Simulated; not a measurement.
**Molecular dynamics, with input and output: AlH$_{2}$OF$_{2}$ (part 1 of 5)**

The run: molecular dynamics of AlH$_{2}$OF$_{2}$, multiplicity 2. Method and program: UKS B3LYP/def2-SVP.

It belongs to a series of runs on one base structure; here: dynamics from the highest image of the converged band. Figures and captions count atoms from 1; the log counts them from 0 in places.

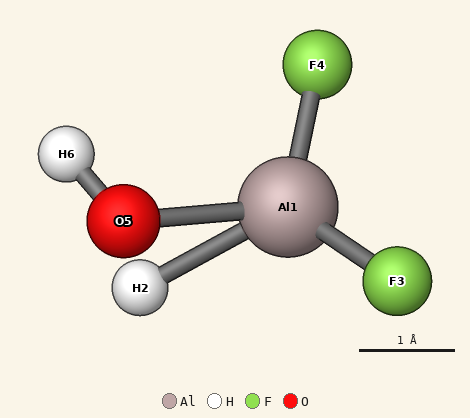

**Figure 1.** The starting structure (ball-and-stick view, seen at a tilt; atoms are numbered from 1 in the order of the input). Sticks mark near contacts.

**Input file**
```yaml
crystal:
  periodic: [false, false, false]
  atoms:
    - { symbol: Al, position_ang: [0.038851, -0.15504, 0.420558] }
    - { symbol: H, position_ang: [0.27808, -1.184099, 1.905862] }
    - { symbol: F, position_ang: [1.353069, 0.454938, -0.386734] }
    - { symbol: F, position_ang: [-1.49288, 0.041379, -0.195597] }
    - { symbol: O, position_ang: [0.091678, 0.037544, 2.26024] }
    - { symbol: H, position_ang: [-0.783199, 0.004178, 2.692771] }
magnetization:
  spin_polarized: true
  initial_magnetization: 1
basis:
  gaussian: { orbitals: def2-SVP }
hamiltonian:
  xc: b3lyp
md:
  timestep: 0.5
  n_steps: 200
  ensemble: nve
  temperature: 300.0
  initial_velocities: maxwell_boltzmann
  seed: 5835
```

Run as:
```bash
dft run input.yaml --threads 2 --pin off --max-ram 3072MiB --backend cpu --events-out ev --progress --plain --runs-dir out
```

**Output**
```
Engine: dft, x86_64-unknown-linux-gnu
Functional definition: B3LYP
  parameter a0 = 0.2
  parameter ax = 0.72
  parameter ac = 0.81
  exchange = (1 - a0 - ax)*slater_x + ax*b88_x + a0*exact_x
  correlation = (1 - ac)*vwn_rpa_c + ac*lyp_c
688 factors; integrals over basis functions are off by at most 3.6e-4 eV
mean field evaluation 1: about -14098.4267 eV, gradient 4.6e1 eV
mean field evaluation 2: about -14083.4533 eV, gradient 8.1e1 eV
mean field evaluation 4: about -14105.3299 eV, gradient 3.4e0 eV
mean field evaluation 8: about -14105.3811 eV, gradient 9.2e-2 eV
mean field evaluation 16: about -14105.3812 eV, gradient 5.2e-5 eV
mean field -14105.38115692 eV, -518.3631965462 hartree, gradient 5.2e-5 eV, S^2 0.751280; 0 other end points of the search recorded, 0 dependent functions left out
the calculation of the forces begins
reference -14105.38138668 eV, -518.3632049897 hartree; 21, 20 occupied and 49, 50 virtual orbitals, 688 factors
md step     0: t =     0.00 fs  T =   300.0 K  F+E_penalty+E_count = -14105.38115692 eV  E_kin = 0.155112 eV  conserved = -14105.22604493 eV  (27 SCF iters)
these checks for a lower state are left out or cut short: starts, cluster_reference, orbital_swaps, neighbouring_geometries, increment
688 factors; integrals over basis functions are off by at most 3.7e-4 eV
mean field -14105.38009508 eV, -518.3631575242 hartree, gradient 7.6e-6 eV, S^2 0.751294; 0 other end points of the search recorded, 0 dependent functions left out
the calculation of the forces begins
reference -14105.38032493 eV, -518.3631659712 hartree; 21, 20 occupied and 49, 50 virtual orbitals, 688 factors
md step     1: t =     0.50 fs  T =   298.0 K  F+E_penalty+E_count = -14105.38009508 eV  E_kin = 0.154059 eV  conserved = -14105.22603571 eV  (32 SCF iters)
[... from here on the SCF iterations and repeated set-up lines of each step are left out, up to the last step ...]
md step     2: t =     1.00 fs  T =   292.0 K  F+E_penalty+E_count = -14105.37701116 eV  E_kin = 0.150991 eV  conserved = -14105.22602061 eV  (26 SCF iters)
md step     3: t =     1.50 fs  T =   282.6 K  F+E_penalty+E_count = -14105.37212375 eV  E_kin = 0.146122 eV  conserved = -14105.22600127 eV  (26 SCF iters)
md step     4: t =     2.00 fs  T =   270.3 K  F+E_penalty+E_count = -14105.36572185 eV  E_kin = 0.139743 eV  conserved = -14105.22597923 eV  (26 SCF iters)
md step     5: t =     2.50 fs  T =   255.7 K  F+E_penalty+E_count = -14105.35814109 eV  E_kin = 0.132185 eV  conserved = -14105.22595578 eV  (26 SCF iters)
md step     6: t =     3.00 fs  T =   239.5 K  F+E_penalty+E_count = -14105.34974343 eV  E_kin = 0.123812 eV  conserved = -14105.22593189 eV  (27 SCF iters)
md step     7: t =     3.50 fs  T =   222.4 K  F+E_penalty+E_count = -14105.34090149 eV  E_kin = 0.114993 eV  conserved = -14105.22590824 eV  (26 SCF iters)
md step     8: t =     4.00 fs  T =   205.2 K  F+E_penalty+E_count = -14105.33198693 eV  E_kin = 0.106102 eV  conserved = -14105.22588536 eV  (26 SCF iters)
md step     9: t =     4.50 fs  T =   188.6 K  F+E_penalty+E_count = -14105.32336156 eV  E_kin = 0.097498 eV  conserved = -14105.22586367 eV  (26 SCF iters)
md step    10: t =     5.00 fs  T =   173.2 K  F+E_penalty+E_count = -14105.31536952 eV  E_kin = 0.089526 eV  conserved = -14105.22584365 eV  (26 SCF iters)
md step    11: t =     5.50 fs  T =   159.6 K  F+E_penalty+E_count = -14105.30832971 eV  E_kin = 0.082504 eV  conserved = -14105.22582565 eV  (26 SCF iters)
md step    12: t =     6.00 fs  T =   148.4 K  F+E_penalty+E_count = -14105.30252879 eV  E_kin = 0.076719 eV  conserved = -14105.22581005 eV  (26 SCF iters)
md step    13: t =     6.50 fs  T =   140.1 K  F+E_penalty+E_count = -14105.29821516 eV  E_kin = 0.072418 eV  conserved = -14105.22579704 eV  (26 SCF iters)
md step    14: t =     7.00 fs  T =   135.0 K  F+E_penalty+E_count = -14105.29559579 eV  E_kin = 0.069809 eV  conserved = -14105.22578664 eV  (27 SCF iters)
md step    15: t =     7.50 fs  T =   133.6 K  F+E_penalty+E_count = -14105.29483616 eV  E_kin = 0.069058 eV  conserved = -14105.22577863 eV  (27 SCF iters)
md step    16: t =     8.00 fs  T =   135.9 K  F+E_penalty+E_count = -14105.29606415 eV  E_kin = 0.070292 eV  conserved = -14105.22577261 eV  (27 SCF iters)
md step    17: t =     8.50 fs  T =   142.4 K  F+E_penalty+E_count = -14105.29937698 eV  E_kin = 0.073609 eV  conserved = -14105.22576805 eV  (27 SCF iters)
md step    18: t =     9.00 fs  T =   153.0 K  F+E_penalty+E_count = -14105.30485060 eV  E_kin = 0.079086 eV  conserved = -14105.22576439 eV  (27 SCF iters)
md step    19: t =     9.50 fs  T =   167.9 K  F+E_penalty+E_count = -14105.31255028 eV  E_kin = 0.086789 eV  conserved = -14105.22576109 eV  (29 SCF iters)
md step    20: t =    10.00 fs  T =   187.2 K  F+E_penalty+E_count = -14105.32254183 eV  E_kin = 0.096784 eV  conserved = -14105.22575775 eV  (28 SCF iters)
md step    21: t =    10.50 fs  T =   211.1 K  F+E_penalty+E_count = -14105.33490164 eV  E_kin = 0.109148 eV  conserved = -14105.22575404 eV  (31 SCF iters)
md step    22: t =    11.00 fs  T =   239.8 K  F+E_penalty+E_count = -14105.34972399 eV  E_kin = 0.123972 eV  conserved = -14105.22575172 eV  (31 SCF iters)
md step    23: t =    11.50 fs  T =   273.4 K  F+E_penalty+E_count = -14105.36711139 eV  E_kin = 0.141357 eV  conserved = -14105.22575418 eV  (29 SCF iters)
md step    24: t =    12.00 fs  T =   312.1 K  F+E_penalty+E_count = -14105.38713319 eV  E_kin = 0.161363 eV  conserved = -14105.22577066 eV  (27 SCF iters)
md step    25: t =    12.50 fs  T =   355.7 K  F+E_penalty+E_count = -14105.40970971 eV  E_kin = 0.183890 eV  conserved = -14105.22581998 eV  (31 SCF iters)
md step    26: t =    13.00 fs  T =   403.1 K  F+E_penalty+E_count = -14105.43436600 eV  E_kin = 0.208431 eV  conserved = -14105.22593550 eV  (31 SCF iters)
md step    27: t =    13.50 fs  T =   451.9 K  F+E_penalty+E_count = -14105.45979722 eV  E_kin = 0.233631 eV  conserved = -14105.22616595 eV  (30 SCF iters)
md step    28: t =    14.00 fs  T =   496.5 K  F+E_penalty+E_count = -14105.48325565 eV  E_kin = 0.256695 eV  conserved = -14105.22656071 eV  (30 SCF iters)
md step    29: t =    14.50 fs  T =   527.8 K  F+E_penalty+E_count = -14105.50001164 eV  E_kin = 0.272895 eV  conserved = -14105.22711702 eV  (29 SCF iters)
md step    30: t =    15.00 fs  T =   533.8 K  F+E_penalty+E_count = -14105.50368279 eV  E_kin = 0.276007 eV  conserved = -14105.22767572 eV  (30 SCF iters)
md step    31: t =    15.50 fs  T =   504.9 K  F+E_penalty+E_count = -14105.48886093 eV  E_kin = 0.261030 eV  conserved = -14105.22783098 eV  (30 SCF iters)
md step    32: t =    16.00 fs  T =   444.7 K  F+E_penalty+E_count = -14105.45700656 eV  E_kin = 0.229934 eV  conserved = -14105.22707302 eV  (30 SCF iters)
md step    33: t =    16.50 fs  T =   382.2 K  F+E_penalty+E_count = -14105.42298411 eV  E_kin = 0.197590 eV  conserved = -14105.22539400 eV  (30 SCF iters)
md step    34: t =    17.00 fs  T =   366.9 K  F+E_penalty+E_count = -14105.41361437 eV  E_kin = 0.189727 eV  conserved = -14105.22388770 eV  (29 SCF iters)
md step    35: t =    17.50 fs  T =   439.3 K  F+E_penalty+E_count = -14105.45119421 eV  E_kin = 0.227141 eV  conserved = -14105.22405330 eV  (30 SCF iters)
md step    36: t =    18.00 fs  T =   593.4 K  F+E_penalty+E_count = -14105.53284445 eV  E_kin = 0.306832 eV  conserved = -14105.22601240 eV  (30 SCF iters)
md step    37: t =    18.50 fs  T =   775.6 K  F+E_penalty+E_count = -14105.62928700 eV  E_kin = 0.401021 eV  conserved = -14105.22826616 eV  (30 SCF iters)
md step    38: t =    19.00 fs  T =   921.5 K  F+E_penalty+E_count = -14105.70590259 eV  E_kin = 0.476471 eV  conserved = -14105.22943191 eV  (30 SCF iters)
md step    39: t =    19.50 fs  T =   993.6 K  F+E_penalty+E_count = -14105.74305053 eV  E_kin = 0.513734 eV  conserved = -14105.22931627 eV  (28 SCF iters)
md step    40: t =    20.00 fs  T =   989.6 K  F+E_penalty+E_count = -14105.74012996 eV  E_kin = 0.511662 eV  conserved = -14105.22846814 eV  (29 SCF iters)
md step    41: t =    20.50 fs  T =   930.1 K  F+E_penalty+E_count = -14105.70834447 eV  E_kin = 0.480892 eV  conserved = -14105.22745236 eV  (30 SCF iters)
md step    42: t =    21.00 fs  T =   842.9 K  F+E_penalty+E_count = -14105.66237413 eV  E_kin = 0.435802 eV  conserved = -14105.22657167 eV  (31 SCF iters)
md step    43: t =    21.50 fs  T =   753.6 K  F+E_penalty+E_count = -14105.61553256 eV  E_kin = 0.389625 eV  conserved = -14105.22590756 eV  (31 SCF iters)
md step    44: t =    22.00 fs  T =   682.3 K  F+E_penalty+E_count = -14105.57820078 eV  E_kin = 0.352766 eV  conserved = -14105.22543468 eV  (31 SCF iters)
md step    45: t =    22.50 fs  T =   643.8 K  F+E_penalty+E_count = -14105.55796578 eV  E_kin = 0.332860 eV  conserved = -14105.22510549 eV  (31 SCF iters)
md step    46: t =    23.00 fs  T =   648.5 K  F+E_penalty+E_count = -14105.56018565 eV  E_kin = 0.335286 eV  conserved = -14105.22489924 eV  (31 SCF iters)
md step    47: t =    23.50 fs  T =   702.8 K  F+E_penalty+E_count = -14105.58821186 eV  E_kin = 0.363360 eV  conserved = -14105.22485224 eV  (31 SCF iters)
md step    48: t =    24.00 fs  T =   807.9 K  F+E_penalty+E_count = -14105.64279817 eV  E_kin = 0.417719 eV  conserved = -14105.22507892 eV  (31 SCF iters)
md step    49: t =    24.50 fs  T =   956.7 K  F+E_penalty+E_count = -14105.72041033 eV  E_kin = 0.494641 eV  conserved = -14105.22576945 eV  (31 SCF iters)
md step    50: t =    25.00 fs  T =  1128.4 K  F+E_penalty+E_count = -14105.81055358 eV  E_kin = 0.583435 eV  conserved = -14105.22711862 eV  (31 SCF iters)
md step    51: t =    25.50 fs  T =  1284.6 K  F+E_penalty+E_count = -14105.89332534 eV  E_kin = 0.664215 eV  conserved = -14105.22911069 eV  (31 SCF iters)
md step    52: t =    26.00 fs  T =  1372.1 K  F+E_penalty+E_count = -14105.94055140 eV  E_kin = 0.709434 eV  conserved = -14105.23111728 eV  (30 SCF iters)
md step    53: t =    26.50 fs  T =  1343.6 K  F+E_penalty+E_count = -14105.92627989 eV  E_kin = 0.694717 eV  conserved = -14105.23156312 eV  (30 SCF iters)
md step    54: t =    27.00 fs  T =  1201.6 K  F+E_penalty+E_count = -14105.85003569 eV  E_kin = 0.621299 eV  conserved = -14105.22873665 eV  (30 SCF iters)
md step    55: t =    27.50 fs  T =  1034.2 K  F+E_penalty+E_count = -14105.75840497 eV  E_kin = 0.534716 eV  conserved = -14105.22368917 eV  (30 SCF iters)
md step    56: t =    28.00 fs  T =   974.7 K  F+E_penalty+E_count = -14105.72537954 eV  E_kin = 0.503963 eV  conserved = -14105.22141647 eV  (30 SCF iters)
md step    57: t =    28.50 fs  T =  1079.5 K  F+E_penalty+E_count = -14105.78285383 eV  E_kin = 0.558122 eV  conserved = -14105.22473205 eV  (29 SCF iters)
md step    58: t =    29.00 fs  T =  1264.9 K  F+E_penalty+E_count = -14105.88373955 eV  E_kin = 0.654002 eV  conserved = -14105.22973783 eV  (28 SCF iters)
md step    59: t =    29.50 fs  T =  1395.9 K  F+E_penalty+E_count = -14105.95367878 eV  E_kin = 0.721754 eV  conserved = -14105.23192439 eV  (30 SCF iters)
md step    60: t =    30.00 fs  T =  1400.9 K  F+E_penalty+E_count = -14105.95531843 eV  E_kin = 0.724308 eV  conserved = -14105.23101010 eV  (30 SCF iters)
md step    61: t =    30.50 fs  T =  1292.8 K  F+E_penalty+E_count = -14105.89727236 eV  E_kin = 0.668431 eV  conserved = -14105.22884100 eV  (31 SCF iters)
md step    62: t =    31.00 fs  T =  1127.3 K  F+E_penalty+E_count = -14105.80965299 eV  E_kin = 0.582839 eV  conserved = -14105.22681412 eV  (32 SCF iters)
md step    63: t =    31.50 fs  T =   961.9 K  F+E_penalty+E_count = -14105.72277375 eV  E_kin = 0.497358 eV  conserved = -14105.22541550 eV  (32 SCF iters)
md step    64: t =    32.00 fs  T =   839.2 K  F+E_penalty+E_count = -14105.65853255 eV  E_kin = 0.433905 eV  conserved = -14105.22462776 eV  (31 SCF iters)
md step    65: t =    32.50 fs  T =   784.1 K  F+E_penalty+E_count = -14105.62969777 eV  E_kin = 0.405389 eV  conserved = -14105.22430872 eV  (31 SCF iters)
md step    66: t =    33.00 fs  T =   806.8 K  F+E_penalty+E_count = -14105.64154317 eV  E_kin = 0.417157 eV  conserved = -14105.22438638 eV  (30 SCF iters)
md step    67: t =    33.50 fs  T =   904.8 K  F+E_penalty+E_count = -14105.69275841 eV  E_kin = 0.467835 eV  conserved = -14105.22492298 eV  (32 SCF iters)
md step    68: t =    34.00 fs  T =  1060.9 K  F+E_penalty+E_count = -14105.77459211 eV  E_kin = 0.548506 eV  conserved = -14105.22608633 eV  (32 SCF iters)
md step    69: t =    34.50 fs  T =  1239.1 K  F+E_penalty+E_count = -14105.86870073 eV  E_kin = 0.640688 eV  conserved = -14105.22801297 eV  (32 SCF iters)
md step    70: t =    35.00 fs  T =  1383.8 K  F+E_penalty+E_count = -14105.94594712 eV  E_kin = 0.715460 eV  conserved = -14105.23048674 eV  (31 SCF iters)
md step    71: t =    35.50 fs  T =  1428.7 K  F+E_penalty+E_count = -14105.97113445 eV  E_kin = 0.738720 eV  conserved = -14105.23241469 eV  (31 SCF iters)
md step    72: t =    36.00 fs  T =  1332.9 K  F+E_penalty+E_count = -14105.92080994 eV  E_kin = 0.689137 eV  conserved = -14105.23167269 eV  (30 SCF iters)
md step    73: t =    36.50 fs  T =  1134.4 K  F+E_penalty+E_count = -14105.81353406 eV  E_kin = 0.586525 eV  conserved = -14105.22700951 eV  (30 SCF iters)
md step    74: t =    37.00 fs  T =   968.4 K  F+E_penalty+E_count = -14105.72246497 eV  E_kin = 0.500710 eV  conserved = -14105.22175472 eV  (30 SCF iters)
md step    75: t =    37.50 fs  T =   970.7 K  F+E_penalty+E_count = -14105.72382790 eV  E_kin = 0.501916 eV  conserved = -14105.22191141 eV  (30 SCF iters)
md step    76: t =    38.00 fs  T =  1137.9 K  F+E_penalty+E_count = -14105.81553066 eV  E_kin = 0.588323 eV  conserved = -14105.22720749 eV  (30 SCF iters)
md step    77: t =    38.50 fs  T =  1332.6 K  F+E_penalty+E_count = -14105.92060396 eV  E_kin = 0.689019 eV  conserved = -14105.23158517 eV  (27 SCF iters)
md step    78: t =    39.00 fs  T =  1426.4 K  F+E_penalty+E_count = -14105.96961557 eV  E_kin = 0.737521 eV  conserved = -14105.23209429 eV  (30 SCF iters)
md step    79: t =    39.50 fs  T =  1387.2 K  F+E_penalty+E_count = -14105.94738940 eV  E_kin = 0.717240 eV  conserved = -14105.23014924 eV  (31 SCF iters)
md step    80: t =    40.00 fs  T =  1257.3 K  F+E_penalty+E_count = -14105.87788389 eV  E_kin = 0.650088 eV  conserved = -14105.22779637 eV  (31 SCF iters)
md step    81: t =    40.50 fs  T =  1100.1 K  F+E_penalty+E_count = -14105.79478092 eV  E_kin = 0.568775 eV  conserved = -14105.22600591 eV  (32 SCF iters)
md step    82: t =    41.00 fs  T =   968.0 K  F+E_penalty+E_count = -14105.72539545 eV  E_kin = 0.500477 eV  conserved = -14105.22491809 eV  (31 SCF iters)
md step    83: t =    41.50 fs  T =   894.8 K  F+E_penalty+E_count = -14105.68704328 eV  E_kin = 0.462653 eV  conserved = -14105.22439069 eV  (31 SCF iters)
md step    84: t =    42.00 fs  T =   897.4 K  F+E_penalty+E_count = -14105.68832716 eV  E_kin = 0.464014 eV  conserved = -14105.22431324 eV  (31 SCF iters)
md step    85: t =    42.50 fs  T =   978.2 K  F+E_penalty+E_count = -14105.73046646 eV  E_kin = 0.505755 eV  conserved = -14105.22471114 eV  (31 SCF iters)
md step    86: t =    43.00 fs  T =  1124.1 K  F+E_penalty+E_count = -14105.80691113 eV  E_kin = 0.581181 eV  conserved = -14105.22572991 eV  (32 SCF iters)
md step    87: t =    43.50 fs  T =  1303.4 K  F+E_penalty+E_count = -14105.90145381 eV  E_kin = 0.673934 eV  conserved = -14105.22751993 eV  (29 SCF iters)
md step    88: t =    44.00 fs  T =  1463.7 K  F+E_penalty+E_count = -14105.98675258 eV  E_kin = 0.756801 eV  conserved = -14105.22995171 eV  (29 SCF iters)
md step    89: t =    44.50 fs  T =  1538.8 K  F+E_penalty+E_count = -14106.02774485 eV  E_kin = 0.795638 eV  conserved = -14105.23210716 eV  (29 SCF iters)
md step    90: t =    45.00 fs  T =  1479.7 K  F+E_penalty+E_count = -14105.99706130 eV  E_kin = 0.765087 eV  conserved = -14105.23197439 eV  (29 SCF iters)
md step    91: t =    45.50 fs  T =  1308.3 K  F+E_penalty+E_count = -14105.90436119 eV  E_kin = 0.676440 eV  conserved = -14105.22792105 eV  (29 SCF iters)
md step    92: t =    46.00 fs  T =  1146.0 K  F+E_penalty+E_count = -14105.81497733 eV  E_kin = 0.592540 eV  conserved = -14105.22243773 eV  (29 SCF iters)
md step    93: t =    46.50 fs  T =  1136.2 K  F+E_penalty+E_count = -14105.80914140 eV  E_kin = 0.587484 eV  conserved = -14105.22165736 eV  (30 SCF iters)
md step    94: t =    47.00 fs  T =  1298.4 K  F+E_penalty+E_count = -14105.89792252 eV  E_kin = 0.671337 eV  conserved = -14105.22658573 eV  (30 SCF iters)
md step    95: t =    47.50 fs  T =  1506.1 K  F+E_penalty+E_count = -14106.01010772 eV  E_kin = 0.778717 eV  conserved = -14105.23139053 eV  (27 SCF iters)
md step    96: t =    48.00 fs  T =  1621.9 K  F+E_penalty+E_count = -14106.07091662 eV  E_kin = 0.838566 eV  conserved = -14105.23235111 eV  (30 SCF iters)
md step    97: t =    48.50 fs  T =  1601.5 K  F+E_penalty+E_count = -14106.05857919 eV  E_kin = 0.828024 eV  conserved = -14105.23055502 eV  (30 SCF iters)
md step    98: t =    49.00 fs  T =  1482.0 K  F+E_penalty+E_count = -14105.99444513 eV  E_kin = 0.766261 eV  conserved = -14105.22818435 eV  (30 SCF iters)
md step    99: t =    49.50 fs  T =  1326.5 K  F+E_penalty+E_count = -14105.91219444 eV  E_kin = 0.685847 eV  conserved = -14105.22634739 eV  (31 SCF iters)
md step   100: t =    50.00 fs  T =  1188.6 K  F+E_penalty+E_count = -14105.83977555 eV  E_kin = 0.614561 eV  conserved = -14105.22521488 eV  (31 SCF iters)
md step   101: t =    50.50 fs  T =  1103.6 K  F+E_penalty+E_count = -14105.79524156 eV  E_kin = 0.570618 eV  conserved = -14105.22462337 eV  (30 SCF iters)
md step   102: t =    51.00 fs  T =  1090.3 K  F+E_penalty+E_count = -14105.78818049 eV  E_kin = 0.563714 eV  conserved = -14105.22446625 eV  (31 SCF iters)
md step   103: t =    51.50 fs  T =  1153.2 K  F+E_penalty+E_count = -14105.82103113 eV  E_kin = 0.596255 eV  conserved = -14105.22477663 eV  (31 SCF iters)
md step   104: t =    52.00 fs  T =  1282.0 K  F+E_penalty+E_count = -14105.88857039 eV  E_kin = 0.662871 eV  conserved = -14105.22569964 eV  (31 SCF iters)
md step   105: t =    52.50 fs  T =  1447.9 K  F+E_penalty+E_count = -14105.97597746 eV  E_kin = 0.748603 eV  conserved = -14105.22737440 eV  (30 SCF iters)
md step   106: t =    53.00 fs  T =  1601.0 K  F+E_penalty+E_count = -14106.05742586 eV  E_kin = 0.827756 eV  conserved = -14105.22966970 eV  (29 SCF iters)
md step   107: t =    53.50 fs  T =  1678.0 K  F+E_penalty+E_count = -14106.09933735 eV  E_kin = 0.867604 eV  conserved = -14105.23173372 eV  (29 SCF iters)
md step   108: t =    54.00 fs  T =  1630.1 K  F+E_penalty+E_count = -14106.07457480 eV  E_kin = 0.842828 eV  conserved = -14105.23174699 eV  (29 SCF iters)
md step   109: t =    54.50 fs  T =  1471.4 K  F+E_penalty+E_count = -14105.98899125 eV  E_kin = 0.760757 eV  conserved = -14105.22823381 eV  (29 SCF iters)
md step   110: t =    55.00 fs  T =  1306.3 K  F+E_penalty+E_count = -14105.89868572 eV  E_kin = 0.675399 eV  conserved = -14105.22328720 eV  (29 SCF iters)
md step   111: t =    55.50 fs  T =  1264.2 K  F+E_penalty+E_count = -14105.87589584 eV  E_kin = 0.653655 eV  conserved = -14105.22224053 eV  (30 SCF iters)
md step   112: t =    56.00 fs  T =  1372.3 K  F+E_penalty+E_count = -14105.93581371 eV  E_kin = 0.709545 eV  conserved = -14105.22626834 eV  (30 SCF iters)
md step   113: t =    56.50 fs  T =  1528.8 K  F+E_penalty+E_count = -14106.02097496 eV  E_kin = 0.790456 eV  conserved = -14105.23051914 eV  (27 SCF iters)
md step   114: t =    57.00 fs  T =  1614.4 K  F+E_penalty+E_count = -14106.06630166 eV  E_kin = 0.834722 eV  conserved = -14105.23158013 eV  (31 SCF iters)
```

Time and hardware: the B3LYP/def2-SVP dynamics run behind this (6 atoms in its input) took 6.3 min of wall time on 2 threads of Intel Xeon Platinum 8259CL (Skylake/Cascade Lake), with a peak memory of 0.19 GiB. The host was shared with other jobs. The program was a development build.
